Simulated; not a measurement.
# States layer by layer in Si/Al(110)

The density of states of Si/Al(110), projected onto the atoms of each layer (PBE-D3(BJ), 4 × 5 k-points in the plane). Symbols along the top name the layers, the dashed line is the Fermi level. The brightest or darkest 1 % of values share one colour.

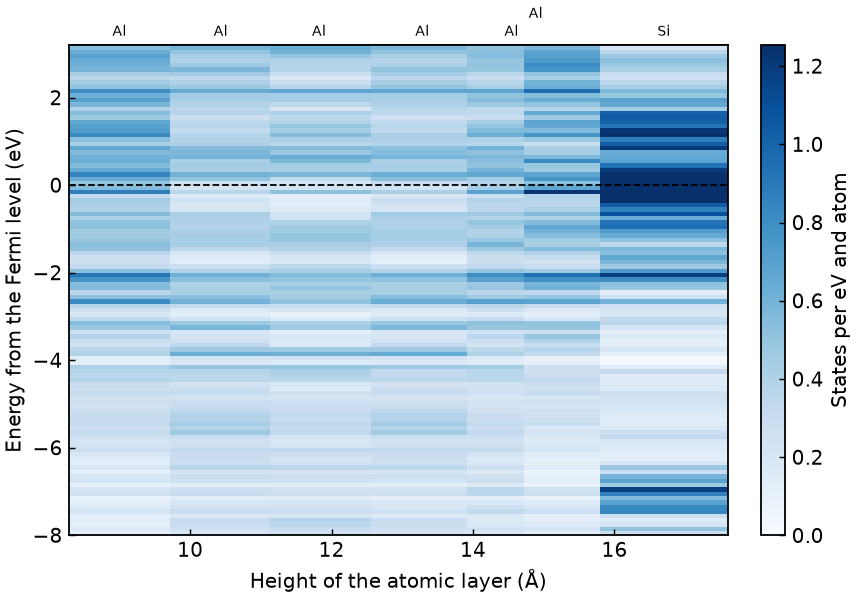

Within 1 eV of the Fermi level the Si layer at 16.7 Å (one atom a cell, where full layers have four) has the most states, 1.31 per eV and atom, and the Al layer at 11.8 Å the fewest, 0.36. There is one Si atom to 46.4 Å² of surface. Si sits on the upper face alone, on top of metal atoms; whether it would rather sit elsewhere isn't told here. The lower face is bare. Only some of the empty bands were computed, so the map stops below the last of them and may lack states near its top.

Cost of the run (relaxation of atoms and DOS, PBE-D3(BJ), Al20Si, 21 atoms, k-mesh 4×5×1, cutoff 420 eV): 1.7 min of wall time on 4 threads of Arm Neoverse V2, shared host.
